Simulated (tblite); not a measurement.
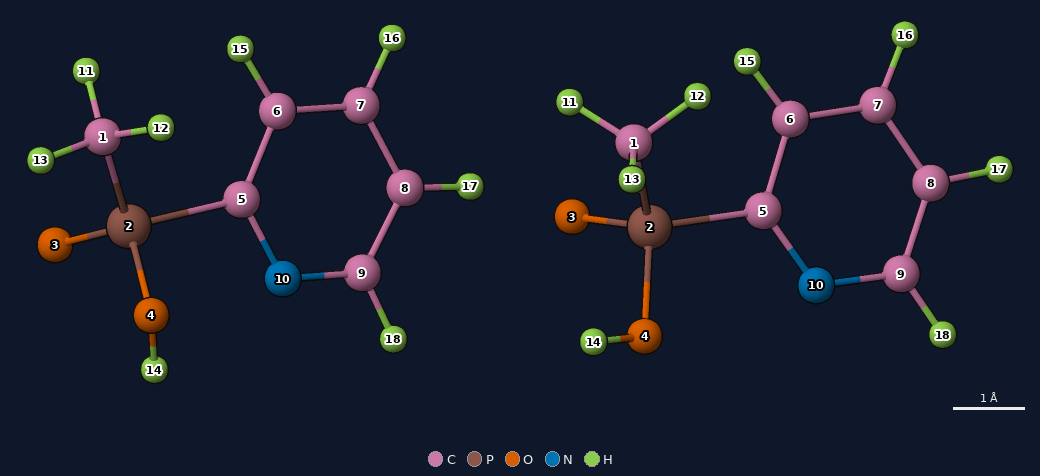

Two geometries of C$_{6}$H$_{8}$NO$_{2}$P, drawn at one scale. One is the start of a relaxation, the other its converged end. The picture is a ball-and-stick view, seen at a tilt.

All numbers below come from GFN2-xTB geometry optimisation, gas phase (tblite 0.8.0). 

Which one is relaxed?

The left one is the relaxed one. The atom that moves furthest after the best rigid fit is H14 (1.48 Å). Largest moves by element: H 1.48 Å, O 0.63 Å, C 0.27 Å, N 0.24 Å, P 0.16 Å. Some distances before and after: P2–O4 1.698 → 1.603 Å, C1–H12 1.121 → 1.085 Å, C9–N10 1.356 → 1.321 Å, O4–H14 0.994 → 0.961 Å. Bond angles that change, for instance: P2–C5–N10 120.7° → 109.6°, P2–C5–C6 116.1° → 126.7°, C1–P2–O3 110.0° → 116.4°. Groups turn about P2–O4 by about 125°, C1–P2 by about 60°. Over 132 geometry steps the energy falls by 17.4 kcal/mol. Cost: 0.63 s on 1 thread of AMD EPYC 9R45 96-Core Processor, with other jobs on the host.
